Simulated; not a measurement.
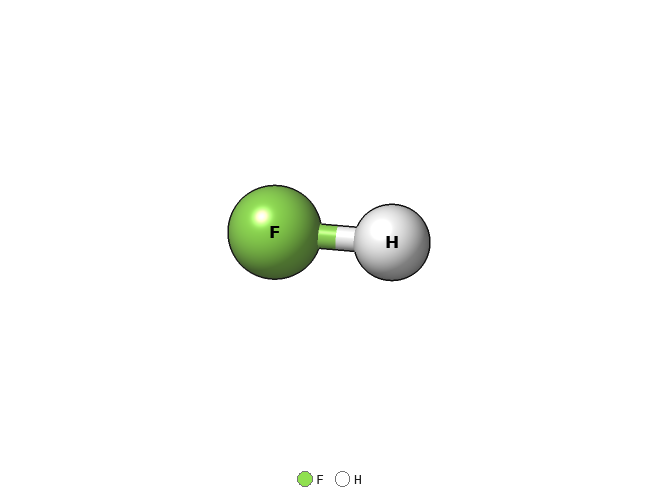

Computed geometry: PBE0-D4/def2-TZVP optimisation. Properties computed with RKS PBE0-D4/def2-TZVP.

Predict the main results.

The species is HF.
- dipole moment: 1.93 D
- harmonic zero-point energy: 24.8 kJ/mol

Run time: the PBE0-D4/def2-TZVP vibrational analysis behind this (2 atoms in its input) took 0.7 s of wall time on 4 threads (processor not recorded). The program was a development build.
